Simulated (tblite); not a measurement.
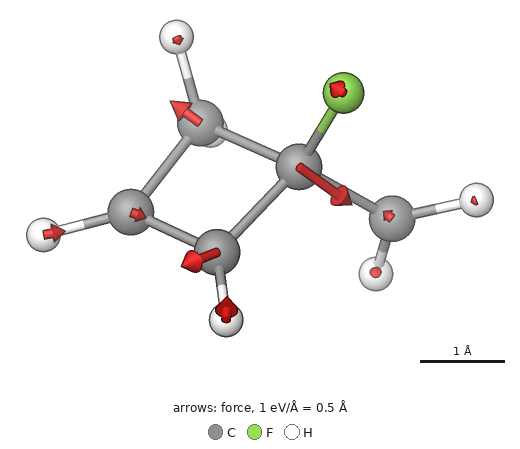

Starting geometry of C5H6F (multiplicity 2) with the computed forces as red arrows. The picture is a ball-and-stick view, seen from a free direction.

The calculation used tblite, GFN2-xTB geometry optimisation, gas phase. 

> What follows when this structure is relaxed?

It isn't relaxed: the largest force vector, on a C atom, is 1.88 eV/Å. The final displacements follow the starting forces only in part (cosine between the two patterns 0.57). After 23 geometry steps the energy has fallen by 2.43 kcal/mol. The atom that moves furthest after the best rigid fit is the F atom (0.058 Å). Largest moves by element: F 0.058 Å, H 0.054 Å, C 0.053 Å. Near-neighbour distances that change, for instance: C–C 1.482 → 1.450 Å, C–H 1.099 → 1.073 Å, C–C 1.551 → 1.577 Å, C–C 1.513 → 1.534 Å. Among the angles between lasting bonds that change: F–C–C 118.2° → 112.8°, C–C–C 112.2° → 116.6°, F–C–C 115.9° → 112.0°.

Timing: the GFN2-xTB geometry optimisation behind this (12 atoms in its input) took 0.14 s (wall time) on one thread of Arm Neoverse N1, with a peak memory of 0.18 GiB. The host was shared, so the time is rough.
